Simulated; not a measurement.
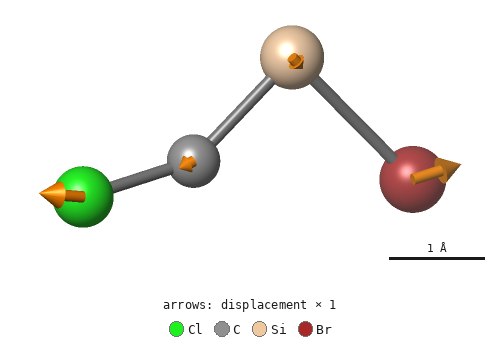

This is a relaxation of SiCBrCl. The starting structure is drawn; orange arrows show the displacements, at their true length. The two geometries are superimposed by the best rigid fit.

A ball-and-stick model, seen at a tilt.



The calculation used an electronic-structure code, RKS PBE-D4/def2-SVP.

The input:
```yaml
crystal:
  periodic: [false, false, false]
  atoms:
    - {symbol: Cl, position_ang: [1.288221, -0.904296, 1.120305]}
    - {symbol: C, position_ang: [0.420056, -0.257852, 0.363633]}
    - {symbol: Si, position_ang: [-0.142076, 1.057512, -0.167311]}
    - {symbol: Br, position_ang: [-1.566201, 0.104636, -1.316627]}
basis:
  gaussian: {orbitals: def2-SVP}
hamiltonian: {xc: pbe, dispersion: d4}
relax: {f_tol: 0.03, max_steps: 250}
```

Launched with:
```bash
dft run in.yaml --threads 2 --pin off --events-out ev --progress --plain --max-ram 4352MiB
```

> What did the optimiser do to the structure, and how much energy did it gain?

The energy falls by 485.0 kJ/mol in 9 accepted moves (11 points after the start). Largest force component: 18 eV/Å at the start, 0.0035 eV/Å at the end. The line search rejected the trial steps at points 3, 8 of the run, counted from 0. Br4 moves most after the best rigid fit: 0.58 Å. By element the largest moves are Br 0.58 Å, Cl 0.53 Å, Si 0.19 Å, C 0.18 Å. Near-neighbour distances that change, for instance: C2–Br4 2.627 → 3.341 Å, Cl1–Si3 2.748 → 3.259 Å, Cl1–C2 1.321 → 1.649 Å, C2–Si3 1.526 → 1.721 Å. Bond angles that change, for instance: C2–Si3–Br4 92.9° → 113.9°.

Run time: a run of the calculation behind this (4 atoms in its input) needed 18 s (wall time) on 2 threads of Intel Xeon Platinum 8259CL. The host was shared, so the time is rough. The program was a development build.
